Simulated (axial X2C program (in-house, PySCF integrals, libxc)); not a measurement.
## Run report: HsNa⁺, relativistic diatomic calculation

HsNa⁺, single determinant with M_S = 2 and |Λ| = 1 (not the lowest found). Computed at this level: PBE0, spin-free X2C-1e, Hs dyall-v2z, Na dyall-v2z (cores contracted) (axial X2C program (in-house, PySCF integrals, libxc)).

### Output
```
spin-free X2C-1e  PBE0
basis functions 204  fitting functions 1091  grid points 5087
iter        total energy     max residual
   1     -42777.820326560     1.15e-05
   2     -42777.820326579     6.70e-06
   3     -42777.820326585     4.50e-06
   4     -42777.820326586     1.28e-06
converged
one-electron -58045.61685388  Coulomb 15746.31813728  exact exchange -166.62560542  xc functional -513.06801308  nuclear repulsion 201.17200850
```

### The points of the curve

| R (Å) | E (hartree) | dipole (D; origin at the first atom, positive when the second is positive) | highest filled (eV) | lowest empty (eV) |
| --- | --- | --- | --- | --- |
| 2.719 | −42777.815405 | 9.43 | −10.37 | −7.72 |
| 2.844 | −42777.818696 | 10.05 | −10.20 | −7.55 |
| 2.938 | −42777.819935 | 10.54 | −10.07 | −7.43 |
| 3.031 | −42777.820414 | 11.04 | −9.95 | −7.31 |
| 3.125 | −42777.820327 | 11.56 | −9.84 | −7.19 |
| 3.234 | −42777.819778 | 12.17 | −9.70 | −7.05 |
| 3.344 | −42777.818866 | 12.79 | −9.57 | −6.92 |
| 3.484 | −42777.817426 | 13.61 | −9.41 | −6.75 |
| 3.656 | −42777.815489 | 14.62 | −9.21 | −6.63 |

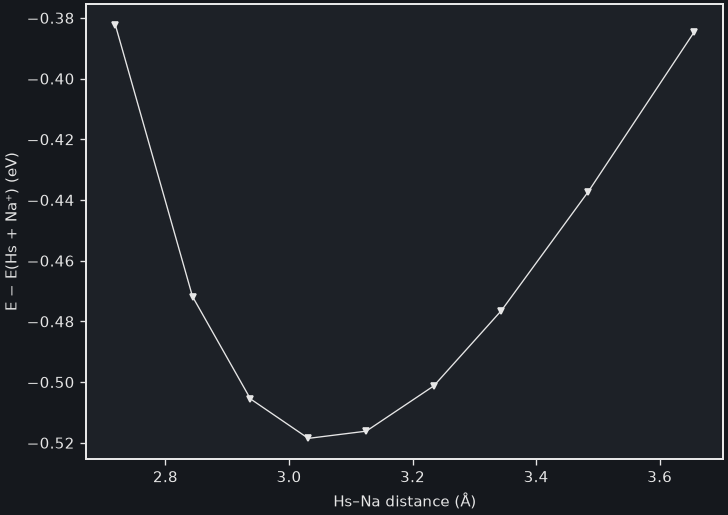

*Energy at 9 bond lengths, for one set of occupations held fixed; the line joins the points.*

A polynomial of degree 6 through 9 points gives rₑ = 3.062 Å, ωₑ = 138.9 cm⁻¹, ωₑxₑ = 1.2 cm⁻¹ and Bₑ = 0.08489 cm⁻¹. The minimum lies 0.52 eV below Hs + Na⁺, each computed as one determinant at the same level.

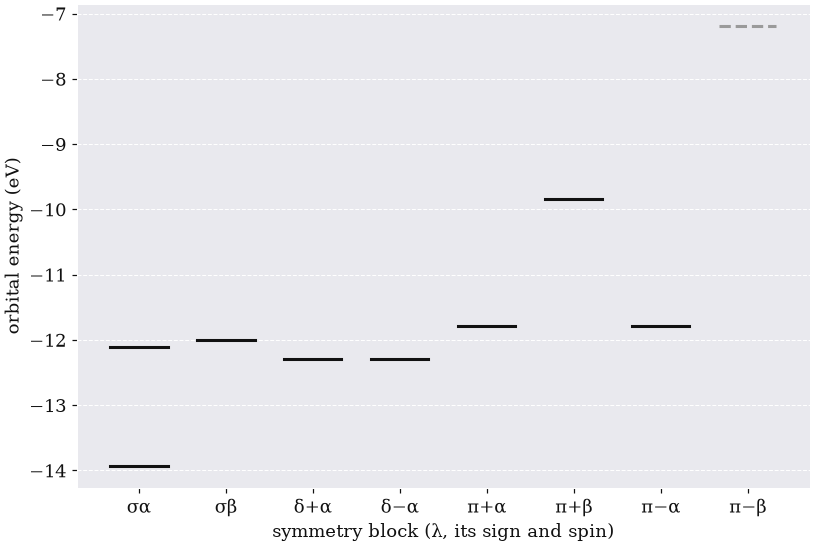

*Orbital energies near the frontier at 3.12 Å, filled (solid) and empty (dashed); a label such as π−α means λ = −1 and α spin.*

The highest filled orbital (π+β; 98 % Hs d) lies at −9.84 eV, the lowest empty one (π−β; 97 % Hs d, 3 % Na p) at −7.19 eV.

### The input
```
{"zs": [108, 11], "q": 1, "bas": ["dyall-v2z", "dyall-v2z"], "levels": ["PBE0", "HF", "B97-3", "BLYP"], "cc": false, "r0": 2.89, "npts": 10, "nst": 2, "ntry": 6}
```

The line is the task of a batch: nuclear charges, charge, bases, the levels to run, a first guess of the distance and further settings. This report covers PBE0 without spin-orbit coupling. The log is that of the reference distance 3.125 Å, started from orbitals converged before.

The run was one of a batch that the task file lists, launched with:
```bash
python <driver script> task.json out
```

### Key numbers

| quantity | value |
| --- | --- |
| outcome | converged |
| bond length rₑ | 3.062 Å |
| ωₑ | 138.9 cm⁻¹ |
| energy at the minimum | −42777.82044 hartree |
| depth below the fragments | 0.52 eV |
| largest ⟨S²⟩ along the curve | 6.01 |
| hardware | 1 thread of Arm Neoverse N1, 98 GiB of memory available, shared host |
| wall time | 9.3 s |

### Remarks

Limits: 9 of the 10 points asked for were kept.
